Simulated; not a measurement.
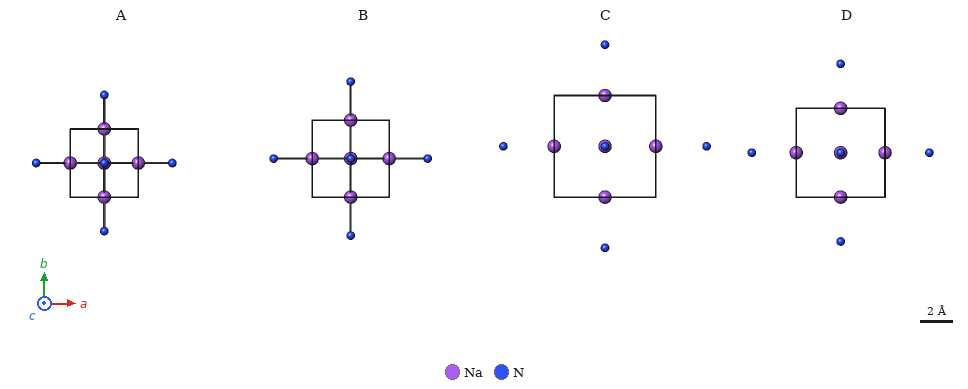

4 geometries from one relaxation of a crystal of Na$_{3}$N$_{2}$ (a generated structure, set up in P4/mmm) (coarse preliminary run), in shuffled order. The picture is a ball-and-stick view of the cell of the calculation, seen along the c axis.

All numbers below come from DFT PBE, scalar-relativistic, plane waves, PAW. Set-up: plane-wave cutoff 420 eV; k-point mesh 4 × 4 × 4; occupations gaussian; smearing width 0.1 eV; collinear spin; cell and atoms relaxed; force threshold 0.04 eV/Å; at most 70 steps.

Question: Order the frames from highest to lowest energy.

Answer: A, B, D, C. They are steps 0, 5, 11, 18, at +4.942 eV per cell of the calculation, +2.008 eV per cell of the calculation, +0.518 eV per cell of the calculation relative to the last. The largest moves relative to the cell, 0.29 Å, are those of N atoms. Na stays in place. The drawn cell changes as follows: a = b 4.298 → 6.410 Å (+49.1 %), c 5.278 → 6.493 Å (+23.0 %); the volume changes by +173.6 %. Among the contacts that change: Na–Na 3.039 → 4.532 Å, N–Na 2.900 → 4.183 Å, Na–Na 2.149 → 3.205 Å, N–Na 1.948 → 2.688 Å. The space group stays P4/mmm (No. 123). The energy falls by 4.942 eV per cell of the calculation in 14 accepted moves (18 points after the start). The largest force component goes from 8.1 to 0.031 eV/Å. Pressure: 7.11 GPa at the start and 0.23 GPa at the end. The line search rejected the trial step at point 2 of the run. The SCF was repeated 3 times at an unchanged geometry on a basis and grid sized afresh for the cell, which shifted the energy by 0.574 eV per cell of the calculation at most. The program noted that the starting moments weren't kept. Cost: 3.4 min on 1 thread of Intel(R) Xeon(R) Platinum 8259CL CPU @ 2.50GHz (Skylake/Cascade Lake), with other jobs on the host, peak memory 0.64 GiB.
